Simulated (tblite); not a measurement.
**C₂H₁₀OPSi₂: geometry relaxation (part 1 of 4)**

- system: C₂H₁₀OPSi₂, multiplicity 2, SMILES CCO[SiH][SiH2]P
- method: GFN2-xTB geometry optimisation, gas phase (tblite 0.8.0)

It belongs to a series of runs on one base structure; here: H removed from Si.

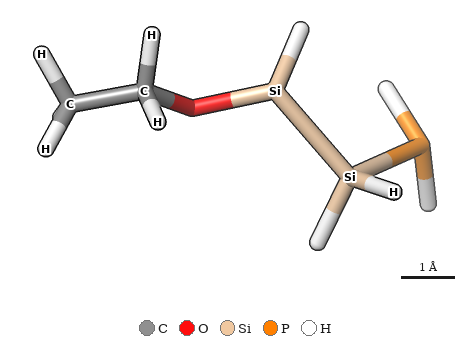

Figure 1. The input geometry (stick view, seen at a tilt).

Key numbers:

```csv
quantity,value
outcome,converged
total energy,−528.2526 eV
hardware,"1 CPU thread, shared host"
wall time,1.8 s
peak memory,0.17 GiB
```

Input:
```
{"job": {"kind": "relax", "xc": "GFN2-xTB", "basis": "xTB"}, "charge": 0, "multiplicity": 2}
C     -3.122000     0.633500     0.099300
C     -1.951200     0.044400     0.780000
O     -0.699300     0.484600     0.275100
Si     0.570300    -0.249500     1.124400
Si     2.115600    -1.183500    -0.142500
P      3.951700     0.062100     0.048000
H     -3.708400    -0.095500    -0.523400
H     -3.767600     1.062700     0.917000
H     -2.888200     1.459500    -0.588400
H     -2.007600    -1.080300     0.685800
H     -2.002000     0.216800     1.899900
H      1.235400     0.785800     1.957000
H      1.790800    -1.201100    -1.563300
H      2.484800    -2.554100     0.267500
H      3.515100     1.349600     0.564100
H      4.474900     0.273800    -1.277000
```

The first line tells a small driver script what to run in tblite; the rest is the geometry in Å.

Launch command:
```bash
OMP_NUM_THREADS=1 python <driver script> task.json out
```

The program's output:
```
step      E/eV     max force
  0    -526.94588    2.442
  1    -527.20601    1.267
  2    -527.36095    0.963
  3    -527.52442    1.144
  4    -527.64897    0.899
  5    -527.70958    0.601
  6    -527.73881    0.382
  7    -527.75883    0.374
  8    -527.77691    0.431
  9    -527.80118    0.544
 10    -527.82926    0.527
 11    -527.86136    0.415
 12    -527.88786    0.416
 13    -527.90461    0.354
 14    -527.91648    0.236
 15    -527.92576    0.203
 16    -527.93360    0.223
 17    -527.94245    0.270
 18    -527.95366    0.289
 19    -527.96655    0.295
 20    -527.97806    0.249
 21    -527.98558    0.182
 22    -527.99092    0.164
 23    -527.99698    0.250
 24    -528.00468    0.368
 25    -528.01431    0.366
 26    -528.02496    0.251
 27    -528.03560    0.253
 28    -528.04583    0.299
 29    -528.05538    0.388
 30    -528.06534    0.336
 31    -528.07284    0.362
 32    -528.08165    0.291
 33    -528.09279    0.211
 34    -528.10621    0.182
 35    -528.11577    0.206
 36    -528.12429    0.248
 37    -528.13196    0.217
 38    -528.14152    0.244
 39    -528.15128    0.267
 40    -528.16048    0.268
 41    -528.16791    0.218
 42    -528.17294    0.201
 43    -528.17706    0.157
 44    -528.18083    0.160
 45    -528.18389    0.113
 46    -528.18585    0.095
 47    -528.18744    0.122
 48    -528.18891    0.156
 49    -528.19061    0.148
 50    -528.19211    0.093
 51    -528.19317    0.070
 52    -528.19397    0.072
 53    -528.19489    0.100
 54    -528.19602    0.108
 55    -528.19717    0.099
 56    -528.19809    0.079
 57    -528.19892    0.072
 58    -528.19983    0.094
 59    -528.20120    0.108
 60    -528.20246    0.088
 61    -528.20358    0.065
 62    -528.20450    0.065
 63    -528.20531    0.071
 64    -528.20600    0.082
 65    -528.20662    0.068
 66    -528.20717    0.048
 67    -528.20767    0.076
 68    -528.20818    0.064
 69    -528.20881    0.058
 70    -528.20946    0.065
 71    -528.20997    0.048
 72    -528.21034    0.042
 73    -528.21064    0.039
 74    -528.21104    0.051
 75    -528.21166    0.063
 76    -528.21246    0.076
 77    -528.21312    0.054
 78    -528.21353    0.050
 79    -528.21381    0.043
 80    -528.21414    0.056
 81    -528.21466    0.077
 82    -528.21535    0.093
 83    -528.21613    0.073
 84    -528.21687    0.087
 85    -528.21761    0.081
 86    -528.21829    0.068
 87    -528.21932    0.074
 88    -528.22048    0.092
 89    -528.22160    0.083
 90    -528.22206    0.094
 91    -528.22290    0.057
 92    -528.22344    0.053
 93    -528.22422    0.057
 94    -528.22481    0.061
 95    -528.22548    0.098
 96    -528.22597    0.105
 97    -528.22653    0.070
 98    -528.22686    0.036
 99    -528.22715    0.041
100    -528.22754    0.046
101    -528.22816    0.072
102    -528.22889    0.090
103    -528.22919    0.068
104    -528.22958    0.054
105    -528.22971    0.026
106    -528.22979    0.020
107    -528.22987    0.026
108    -528.22996    0.030
109    -528.23005    0.026
110    -528.23013    0.020
111    -528.23022    0.022
112    -528.23032    0.026
113    -528.23044    0.029
114    -528.23058    0.027
115    -528.23070    0.022
116    -528.23078    0.016
117    -528.23083    0.018
118    -528.23088    0.018
119    -528.23095    0.021
120    -528.23105    0.025
121    -528.23114    0.027
122    -528.23123    0.031
123    -528.23135    0.025
124    -528.23151    0.028
125    -528.23170    0.036
126    -528.23187    0.030
127    -528.23198    0.024
128    -528.23204    0.019
129    -528.23208    0.016
130    -528.23213    0.020
131    -528.23222    0.028
132    -528.23233    0.027
133    -528.23243    0.018
134    -528.23248    0.011
135    -528.23250    0.011
136    -528.23251    0.011
137    -528.23254    0.011
138    -528.23257    0.016
139    -528.23262    0.024
140    -528.23268    0.028
141    -528.23276    0.028
142    -528.23285    0.025
143    -528.23297    0.025
144    -528.23309    0.025
145    -528.23312    0.025
146    -528.23322    0.023
147    -528.23325    0.017
148    -528.23331    0.015
149    -528.23334    0.016
150    -528.23344    0.018
151    -528.23352    0.023
152    -528.23370    0.033
153    -528.23392    0.041
154    -528.23425    0.065
155    -528.23463    0.080
156    -528.23503    0.078
157    -528.23528    0.055
158    -528.23473    0.115
159    -528.23562    0.031
160    -528.23571    0.027
161    -528.23590    0.030
162    -528.23599    0.033
163    -528.23622    0.032
164    -528.23629    0.021
165    -528.23636    0.016
166    -528.23641    0.018
167    -528.23648    0.021
168    -528.23655    0.023
169    -528.23665    0.027
170    -528.23676    0.028
171    -528.23689    0.029
172    -528.23706    0.036
173    -528.23731    0.043
174    -528.23764    0.051
175    -528.23828    0.057
176    -528.23920    0.066
177    -528.23996    0.100
178    -528.24004    0.094
179    -528.24078    0.049
180    -528.24108    0.046
181    -528.24147    0.048
182    -528.24160    0.039
183    -528.24174    0.039
184    -528.24190    0.028
185    -528.24206    0.036
186    -528.24237    0.056
187    -528.24285    0.063
188    -528.24340    0.064
189    -528.24391    0.065
190    -528.24439    0.045
191    -528.24475    0.070
192    -528.24496    0.049
193    -528.24519    0.033
194    -528.24537    0.038
195    -528.24552    0.033
196    -528.24571    0.034
197    -528.24591    0.036
198    -528.24621    0.047
199    -528.24661    0.056
200    -528.24703    0.063
201    -528.24728    0.078
202    -528.24732    0.130
203    -528.24775    0.050
204    -528.24817    0.047
205    -528.24843    0.049
206    -528.24884    0.043
207    -528.24910    0.085
208    -528.24933    0.042
209    -528.24969    0.039
210    -528.24991    0.055
211    -528.25020    0.049
212    -528.25086    0.048
213    -528.24963    0.138
214    -528.25121    0.040
215    -528.25141    0.048
216    -528.25177    0.039
217    -528.25178    0.069
218    -528.25217    0.025
219    -528.25229    0.015
220    -528.25241    0.030
221    -528.25247    0.023
222    -528.25251    0.019
223    -528.25255    0.012
224    -528.25257    0.010
225    -528.25259    0.011
226    -528.25260    0.008
```

Trajectory as extended XYZ (Å, eV, eV/Å), 52 of the 227 frames kept, from step=0 to step=226:
```
16
Properties=species:S:1:pos:R:3:forces:R:3 step=0 energy=-526.94588
C    -3.1220    0.6335    0.0993   -2.1690   1.0350  -0.4340
C    -1.9512    0.0444    0.7800    0.8490  -1.4680   0.9740
O    -0.6993    0.4846    0.2751    0.3250  -0.9770   1.1750
Si    0.5703   -0.2495    1.1244   -0.8780   1.2280   0.4500
Si    2.1156   -1.1835   -0.1425    0.6410  -0.3410  -1.2400
P     3.9517    0.0621    0.0480    1.0160   0.1060   0.6250
H    -3.7084   -0.0955   -0.5234    0.5290   0.5660   0.7920
H    -3.7676    1.0627    0.9170    0.1820  -0.4100  -1.1300
H    -2.8882    1.4595   -0.5884    0.2690  -0.2510   0.3900
H    -2.0076   -1.0803    0.6858    0.1700   0.7560   0.0260
H    -2.0020    0.2168    1.8999    0.1640   0.1000  -1.0310
H     1.2354    0.7858    1.9570   -0.4010   0.1090   0.0350
H     1.7908   -1.2011   -1.5633    0.0120  -0.2440  -0.2920
H     2.4848   -2.5541    0.2675    0.0390   0.2490  -0.0450
H     3.5151    1.3496    0.5641    0.1640  -0.8740  -1.1540
H     4.4749    0.2738   -1.2770   -0.9140   0.4170   0.8580
16
Properties=species:S:1:pos:R:3:forces:R:3 step=4 energy=-527.64897
C    -3.1577    0.6658    0.0967    0.4550  -0.2060   0.0770
C    -1.9725    0.0015    0.7955   -0.0320   0.1680   0.0220
O    -0.7024    0.4043    0.3699    0.1880   0.2400  -0.4180
Si    0.5960   -0.1941    1.1559    0.7000  -0.5230  -0.2100
Si    2.1566   -1.1662   -0.2183   -0.0200   0.3490   0.2020
P     4.0671    0.0238    0.1328   -0.0490  -0.5720   0.1030
H    -3.6935   -0.0692   -0.4711   -0.2600  -0.2440  -0.3800
H    -3.8147    1.0577    0.8488   -0.3340   0.2910   0.1990
H    -2.8484    1.4601   -0.5624    0.2080   0.1990  -0.0970
H    -2.0008   -1.0729    0.6836   -0.3230  -0.4800  -0.0080
H    -1.9968    0.2308    1.8467   -0.3530   0.0000   0.6840
H     1.1886    0.8336    1.9823   -0.0910   0.5660   0.3410
H     1.7937   -1.2355   -1.6325    0.1800  -0.1040  -0.1930
H     2.4926   -2.5245    0.2579    0.0040   0.1630  -0.1380
H     3.5260    1.2575    0.4141   -0.1540   0.0620  -0.1560
H     4.3586    0.3363   -1.1763   -0.1180   0.0910  -0.0290
16
Properties=species:S:1:pos:R:3:forces:R:3 step=9 energy=-527.80118
C    -3.1454    0.6587    0.0975    0.1850   0.0060   0.0390
C    -1.9638   -0.0131    0.8332   -0.3490   0.0010  -0.0730
O    -0.6778    0.3709    0.3777   -0.3120  -0.2780   0.3490
Si    0.6712   -0.1787    1.1567   -0.0940   0.2770   0.0960
Si    2.1736   -1.1312   -0.2516   -0.1970  -0.0190  -0.0300
P     4.0739   -0.0265    0.1442    0.1160   0.1270  -0.0460
H    -3.6980   -0.0642   -0.5075    0.2050   0.1460   0.0610
H    -3.8389    1.0876    0.8219    0.1040  -0.0550  -0.0900
H    -2.8022    1.4628   -0.5494    0.1120  -0.0790   0.0380
H    -2.0542   -1.1002    0.7020    0.0500   0.0960   0.1640
H    -2.0481    0.2140    1.9080    0.1280  -0.0910  -0.2260
H     1.1314    0.9225    2.0274   -0.1480   0.0680  -0.0300
H     1.8483   -1.2625   -1.6725    0.1550  -0.0120  -0.1980
H     2.4931   -2.4846    0.2227    0.0050  -0.0800  -0.0400
H     3.5089    1.2118    0.3684   -0.0610   0.0060   0.1330
H     4.3205    0.3416   -1.1552    0.1010  -0.1130  -0.1480
16
Properties=species:S:1:pos:R:3:forces:R:3 step=13 energy=-527.90461
C    -3.1084    0.6594    0.0972   -0.0040   0.1200  -0.0560
C    -2.0071   -0.0486    0.8867    0.0210  -0.1820   0.0360
O    -0.7075    0.2649    0.4607   -0.0010   0.0810  -0.0690
Si    0.7222   -0.0815    1.1807   -0.1390  -0.2040   0.0410
Si    2.1406   -1.0977   -0.3022   -0.0900   0.0110   0.0500
P     4.0741   -0.0430    0.1170   -0.0300  -0.0280   0.0050
H    -3.6444   -0.0220   -0.5564    0.0680  -0.1000   0.0130
H    -3.8251    1.1148    0.7698   -0.0750   0.0120   0.1000
H    -2.7044    1.4457   -0.5250    0.2610   0.1410  -0.0480
H    -2.1281   -1.1231    0.7753   -0.0470  -0.3500   0.0160
H    -2.0949    0.1653    1.9536   -0.0010   0.1710   0.0820
H     1.0138    1.0577    2.0716   -0.0110   0.1070  -0.1070
H     1.9770   -1.2932   -1.7590    0.0520   0.0930  -0.0390
H     2.4868   -2.4547    0.1622   -0.1460  -0.0630   0.0350
H     3.4713    1.1670    0.3809    0.1140   0.1350  -0.0350
H     4.3264    0.2979   -1.1897    0.0290   0.0570  -0.0240
16
Properties=species:S:1:pos:R:3:forces:R:3 step=18 energy=-527.95366
C    -3.0845    0.6689    0.0945    0.1310  -0.1490   0.0680
C    -2.0229   -0.0924    0.9112   -0.0940   0.1870  -0.0800
O    -0.7291    0.2312    0.4712    0.0200  -0.2490   0.0910
Si    0.6977   -0.0963    1.2103    0.0320   0.0250  -0.0840
Si    2.1123   -1.0917   -0.3114   -0.0880   0.0780   0.0840
P     4.0525   -0.0450    0.1021    0.0640  -0.0070   0.0590
H    -3.6021   -0.0160   -0.5717    0.0160   0.0940  -0.0840
H    -3.8185    1.1221    0.7591    0.0820  -0.0050  -0.0980
H    -2.6112    1.4524   -0.5028   -0.0500  -0.1760   0.1850
H    -2.1625   -1.1827    0.8140    0.0150   0.2750   0.0880
H    -2.1115    0.1807    1.9705    0.0180  -0.1180  -0.0630
H     0.9701    1.1148    2.0332   -0.0180  -0.0870  -0.1570
H     2.0322   -1.2669   -1.7816   -0.0310   0.0700   0.0140
H     2.4294   -2.4583    0.1519   -0.1090  -0.0150   0.0100
H     3.5032    1.1902    0.3736    0.0460   0.0540  -0.0590
H     4.3372    0.2980   -1.2005   -0.0350   0.0240   0.0280
16
Properties=species:S:1:pos:R:3:forces:R:3 step=22 energy=-527.99092
C    -3.0458    0.6538    0.0986   -0.0670   0.0830  -0.0600
C    -2.0453   -0.1194    0.9463    0.0180  -0.0780   0.0740
O    -0.7424    0.1244    0.5019    0.0090  -0.1350  -0.0440
Si    0.6985   -0.0913    1.2306    0.0690   0.0320  -0.0780
Si    2.0777   -1.0649   -0.3247    0.0970   0.0250  -0.0060
P     4.0397   -0.0529    0.0981    0.0730   0.0630   0.0430
H    -3.5477    0.0149   -0.6195    0.0390  -0.0260  -0.0730
H    -3.7963    1.1351    0.7157   -0.0590  -0.0180   0.0550
H    -2.5037    1.4247   -0.4368    0.0080   0.1040  -0.1030
H    -2.2183   -1.1963    0.8826   -0.0940  -0.1110   0.0250
H    -2.1399    0.1686    1.9957    0.0790   0.0520   0.0980
H     0.9003    1.1808    1.9658    0.0590  -0.0120  -0.0230
H     2.1004   -1.2274   -1.8053   -0.1400   0.0600   0.0620
H     2.3381   -2.4493    0.1302   -0.0580   0.0230  -0.0100
H     3.5451    1.2098    0.3440   -0.0330   0.0170   0.0480
H     4.3321    0.2983   -1.1997   -0.0010  -0.0790  -0.0090
16
Properties=species:S:1:pos:R:3:forces:R:3 step=27 energy=-528.03560
C    -3.0033    0.6585    0.0904    0.1650  -0.1160   0.1240
C    -2.0753   -0.1714    0.9975    0.0500   0.0220  -0.1410
O    -0.7595   -0.0896    0.5189    0.0150  -0.0570   0.0010
Si    0.7126   -0.0723    1.2125   -0.1330  -0.0240   0.0350
Si    2.0930   -1.0209   -0.3283   -0.0290   0.0220   0.1050
P     4.0656   -0.0270    0.1200   -0.0410  -0.0950  -0.0100
H    -3.4544    0.0517   -0.6965    0.0930   0.0360   0.1790
H    -3.7896    1.1291    0.6796    0.0710  -0.0740  -0.1210
H    -2.4011    1.4297   -0.3933   -0.1250  -0.0190   0.1390
H    -2.3358   -1.2385    0.9837   -0.1820   0.1340   0.0540
H    -2.1184    0.1781    2.0412    0.0070   0.0130  -0.2530
H     0.8623    1.2430    1.8607   -0.0160   0.1430   0.0270
H     2.0840   -1.1378   -1.8020   -0.0770   0.0270  -0.0960
H     2.1997   -2.4322    0.1040    0.1550   0.0300  -0.0540
H     3.5823    1.2496    0.3346   -0.0300  -0.0440  -0.0060
H     4.3303    0.2588   -1.1995    0.0780   0.0020   0.0180
16
Properties=species:S:1:pos:R:3:forces:R:3 step=31 energy=-528.07284
C    -2.9430    0.6457    0.1019   -0.2020   0.1160  -0.1850
C    -2.0832   -0.2135    1.0081    0.0670  -0.0030   0.1870
O    -0.7668   -0.2664    0.5383   -0.1580  -0.1010  -0.0930
Si    0.6878   -0.0471    1.2166    0.2770   0.0230   0.0880
Si    2.0866   -0.9861   -0.3225   -0.1810   0.0510  -0.0820
P     4.0730   -0.0292    0.1301   -0.0670  -0.0520  -0.0140
H    -3.3582    0.0776   -0.7148   -0.0290  -0.2520  -0.2580
H    -3.7677    1.1046    0.6309   -0.0910  -0.0270   0.2350
H    -2.3453    1.4359   -0.3254    0.2390   0.2370  -0.0380
H    -2.4695   -1.2361    1.0694    0.0180  -0.0480  -0.0860
H    -2.0980    0.1933    2.0181    0.0820   0.1220   0.2100
H     0.8179    1.3209    1.7878   -0.1620  -0.0400  -0.0960
H     2.0561   -1.0659   -1.8147   -0.0600   0.0350   0.1420
H     2.1490   -2.4101    0.0667    0.1950   0.0200  -0.0380
H     3.5999    1.2580    0.3276    0.0150  -0.1020  -0.0430
H     4.3537    0.2274   -1.1945    0.0580   0.0200   0.0710
16
Properties=species:S:1:pos:R:3:forces:R:3 step=35 energy=-528.11577
C    -2.9198    0.6486    0.0858    0.1310  -0.0370   0.1300
C    -2.0850   -0.2273    1.0249   -0.1400   0.1060   0.0570
O    -0.7725   -0.3757    0.5658   -0.0950   0.0380   0.0010
Si    0.6775   -0.0281    1.2201    0.0240  -0.1560   0.0030
Si    2.0506   -0.9606   -0.3282    0.1660  -0.0340   0.0250
P     4.0615   -0.0487    0.1326   -0.0960  -0.0570  -0.0060
H    -3.2966    0.0603   -0.7500    0.1100   0.1730   0.0190
H    -3.7585    1.0796    0.6314    0.0310  -0.1060  -0.0870
H    -2.2927    1.4611   -0.2789   -0.0960  -0.0600  -0.0690
H    -2.5411   -1.2217    1.1032    0.1070  -0.0020   0.0110
H    -2.0716    0.2174    2.0245    0.0080   0.0180   0.0380
H     0.7540    1.3574    1.7281   -0.1680   0.0870  -0.0530
H     2.0277   -1.0205   -1.8059   -0.1080   0.0360  -0.0920
H     2.1674   -2.3888    0.0341    0.0950   0.0250  -0.0140
H     3.6090    1.2421    0.3159    0.0080  -0.0040   0.0020
H     4.3825    0.2138   -1.1800    0.0220  -0.0290   0.0370
```

Hardware: one thread of Arm Neoverse V1. The machine was shared with other jobs.
